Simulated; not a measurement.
System: a free Es atom, configuration [Rn] 5f11 7s2 (open shells shared over both j by 2j + 1). Theory: Dirac Kohn-Sham, PBEsol, spin-unpolarised, spherical densities, finite nucleus (computed with the in-house radial solver).

```
Z 99
configuration [Rn] 5f11 7s2 6d0 7p0
relativity Dirac
functional pbe_sol,pbe_sol
spin unpolarised
j_filling average
nucleus finite rms 5.8505 fm
c 137.035999084
```

The run was one of a batch (task.json lists them), launched with:
```bash
python run_ks.py task.json out
```

Wanted: the number of electrons inside radius r (solid) and the radial density 4πr²ρ (dashed).

The count levels off at 99 electrons. Half of them lie within 0.330 bohr, 90 % within 1.37 bohr and 99 % within 3.82 bohr. The radial density has minima at 0.0162, 0.0664 and 0.186 bohr, where the count stands at 2.1, 10.8 and 30.3; these part the shells that the density resolves.

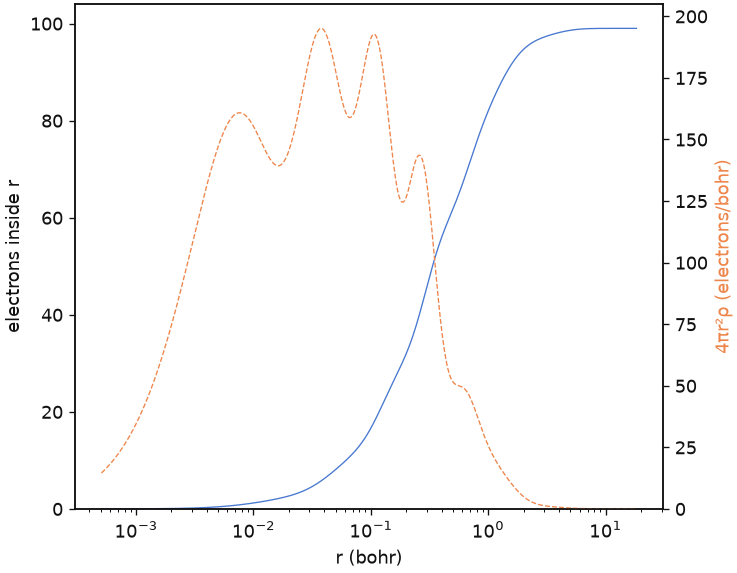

Run time: the run behind this took 0.3 s (wall time) on one thread (processor not recorded).
